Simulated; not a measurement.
GeH$_{8}$O$_{2}$Si$_{2}$ (SMILES [SiH3]O[SiH2][O][GeH3])

```
atom    x (Å)    y (Å)    z (Å)
  Ge  -2.6642  -0.0819  -0.6453
   O   0.4622  -1.3533   0.8784
   O  -1.2335   0.6364   0.1402
  Si   1.4101  -2.1656  -0.2132
  Si  -0.1640   0.1257   1.2847
   H   2.5927  -1.3373  -0.6001
   H   0.6200  -2.4835  -1.4406
   H   1.8760  -3.4342   0.4134
   H   0.9275   1.1353   1.3531
   H  -0.8377  -0.0506   2.6008
   H  -3.4993  -0.8117   0.4236
   H  -3.4371   1.0937  -1.2570
   H  -2.1774  -1.0624  -1.7258
```

Geometry: PBE0-D4/def2-SVP.

The calculation used isolated molecule in a Gaussian basis; Kohn-Sham density functional theory, functional PBE0.

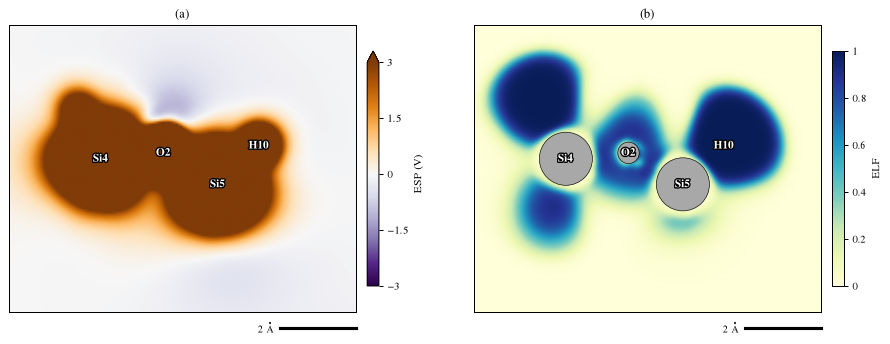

Figure 1. (a) molecular electrostatic potential; (b) ELF on the plane of atoms Si4, O2 and Si5. Grey discs cover the atomic cores in the ELF map.

Read the bonding off the picture.

Answer. The section cuts through O, Si and H sites. Si–O (1.66 Å): the ELF peaks at about 0.85 between the atoms, as expected for a shared but strongly polarised pair. Si–H (1.49 Å): the ELF climbs to about 1 towards the hydrogen, as it does in any bond to H. The ELF also peaks beside O2, away from the bonds: lone-pair regions. In this plane, outside the dense part of the molecule, the potential is most negative (−1.1 V) near O2.

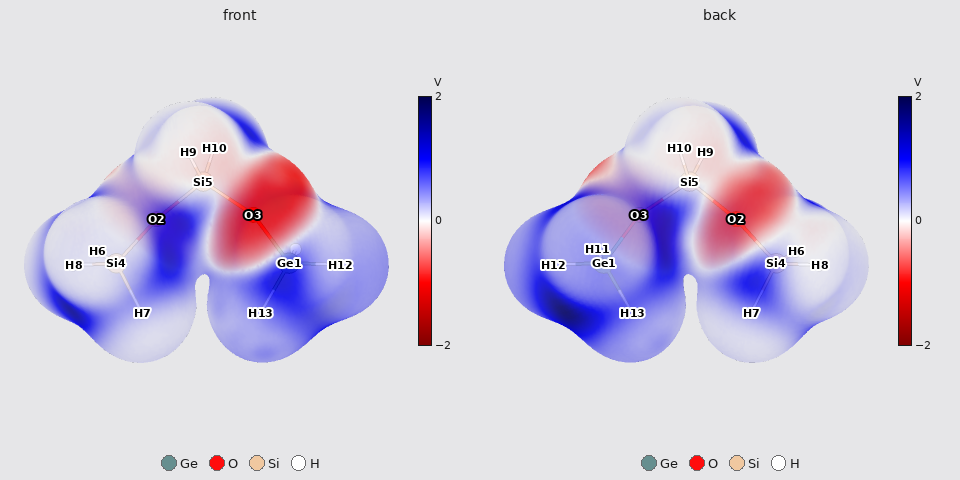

Figure 2. The electrostatic potential painted on the density surface at 0.002 e/bohr³, seen from the front and from behind; red is negative and blue positive.

Where is the surface potential most negative and most positive?

Answer. The most negative region (about −1.1 V) lies over O3, the most positive (about +1.7 V) over Ge1. O3 is a likely acceptor of a hydrogen bond.

What dipole moment does the calculation give?

Answer. Its dipole moment is 1.10 D.

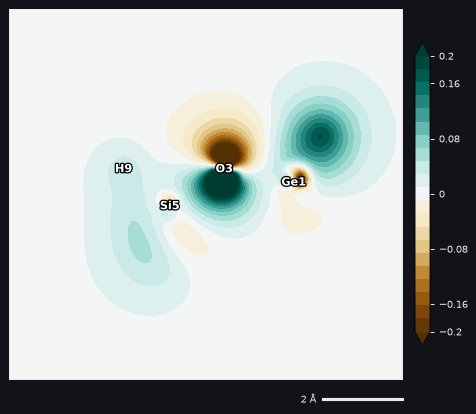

Figure 3. The HOMO−1 on the plane of atoms O3, Si5 and H9 (values in Å⁻³ᐟ²; the overall sign is arbitrary).

Where does this orbital lie, and at what energy?

Answer. Its weight (Hirshfeld) is mainly on O3 (about 25 %), O2 (about 20 %), Si4 (about 10 %), H7 (about 10 %), Ge1 (about 10 %) and H8 (about 10 %). Its energy is −8.73 eV.

The run behind this (13 atoms in its input) took 5.4 s of wall time on 2 threads of Intel Xeon 6975P-C (Granite Rapids). Launch command: `dft run input.yaml --threads 2 --pin off --max-ram 6090MiB --events-out events.jsonl --progress --plain --runs-dir runs`. The host was shared, so the time is rough. The program was a development build.
